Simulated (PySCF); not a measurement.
## CH$_{4}$ (charge +1): geometry relaxation

CH$_{4}$, charge +1, multiplicity 2, computed with PBE0-D3(BJ)/def2-SVP geometry optimisation, gas phase (PySCF 2.14.0).

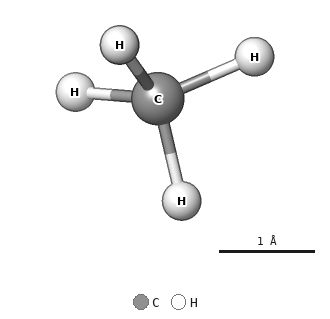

**Figure 1.** The starting structure (ball-and-stick view, seen at a tilt). Bond lengths as drawn: C–H 1.11 Å.

The input
```
{"job": {"xc": "PBE0", "basis": "def2-SVP", "d3": "d3bj", "grid": 1, "kind": "geom"}, "charge": 1, "multiplicity": 2}
C     -1.062566     0.165221    -0.321653
H     -1.037591     1.274269    -0.389652
H     -1.054697    -0.093362    -1.402485
H     -1.858039    -0.523837     0.035847
H     -0.299109     0.004402     0.469611
```

The first line tells a small driver script what to run in PySCF; the rest is the geometry in Å.

Launched with:
```bash
OMP_NUM_THREADS=1 python <driver script> task.json out
```

Output
```
step   0  E = -39.96298848  max force = 0.019014
step   1  E = -39.96922813  max force = 0.003115
step   2  E = -39.96929514  max force = 0.000175
step   3  E = -39.96929525  max force = 0.000010
optimisation converged
```

Trajectory as extended XYZ (Å, eV, eV/Å), 4 frames, from step=0 to step=3
```
5
Properties=species:S:1:pos:R:3:forces:R:3 step=0 energy=-1087.44831
C    -1.0626    0.1652   -0.3216   -0.0051  -0.0040  -0.0010
H    -1.0376    1.2743   -0.3896    0.6885   0.6321  -0.3109
H    -1.0547   -0.0934   -1.4025   -0.6609   0.1308  -0.7197
H    -1.8580   -0.5238    0.0358   -0.0443  -0.9777   0.0678
H    -0.2991    0.0044    0.4696    0.0218   0.2188   0.9638
5
Properties=species:S:1:pos:R:3:forces:R:3 step=1 energy=-1087.61810
C    -1.0626    0.1652   -0.3216    0.0006   0.0000  -0.0006
H    -0.9369    1.2872   -0.4310   -0.0276  -0.1602   0.0197
H    -1.1537   -0.0549   -1.4306    0.0216   0.0273   0.1600
H    -1.8069   -0.6195    0.0201    0.1007   0.1199  -0.0472
H    -0.3520    0.0488    0.5548   -0.0953   0.0130  -0.1318
5
Properties=species:S:1:pos:R:3:forces:R:3 step=2 energy=-1087.61992
C    -1.0627    0.1651   -0.3216    0.0000  -0.0009   0.0001
H    -0.9391    1.2822   -0.4300   -0.0027  -0.0080   0.0014
H    -1.1528   -0.0541   -1.4255    0.0020   0.0010   0.0090
H    -1.8034   -0.6160    0.0187    0.0053   0.0075  -0.0024
H    -0.3545    0.0495    0.5502   -0.0046   0.0005  -0.0080
5
Properties=species:S:1:pos:R:3:forces:R:3 step=3 energy=-1087.61992
C    -1.0627    0.1650   -0.3216   -0.0002  -0.0005   0.0000
H    -0.9400    1.2819   -0.4298   -0.0003   0.0005  -0.0001
H    -1.1527   -0.0540   -1.4252   -0.0002  -0.0002   0.0000
H    -1.8028   -0.6162    0.0188    0.0005   0.0000   0.0000
H    -0.3543    0.0499    0.5496    0.0002   0.0001   0.0001
```

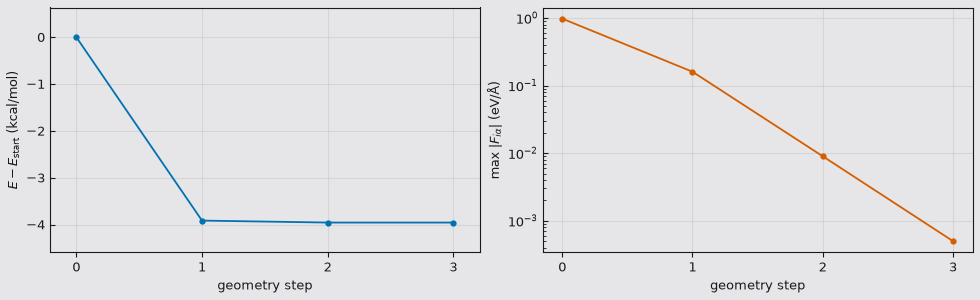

**Figure 2.** Progress of the relaxation, step by step (steps are counted from 0).

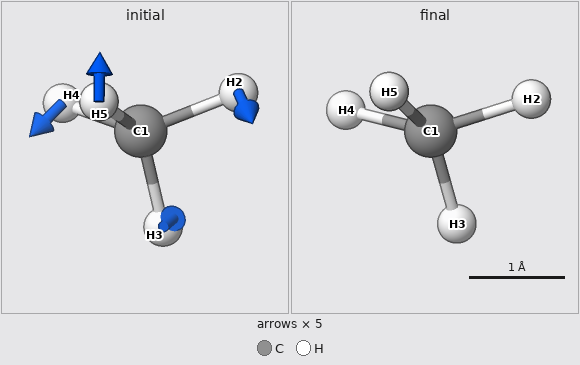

**Figure 3.** Before (left) and after (right) the relaxation, at one scale (ball-and-stick view, seen at a tilt). The blue arrows give the displacements, magnified 5 times. The largest moves after the best rigid fit, 0.11 Å, are those of H2, H3, H4 and H5. C stays in place. Distances before and after: C1–H2 1.111 → 1.129 Å. Among the angles that change: H2–C1–H4 130.9° → 141.7°, H2–C1–H3 99.9° → 96.1°. Over 3 geometry steps the energy falls by 3.96 kcal/mol. The largest force component goes from 0.98 to 0.0005 eV/Å. (Atoms are counted from 1 in the order of the input.)

Key numbers

```csv
quantity,value
outcome,converged
total energy,−39.969295 hartree
⟨S²⟩,0.752
point group,D2d
hardware,"1 CPU thread, shared host"
wall time,1.4 s
peak memory,0.36 GiB
```

Hardware used: one thread of Arm Neoverse V1. The machine was shared with other jobs.
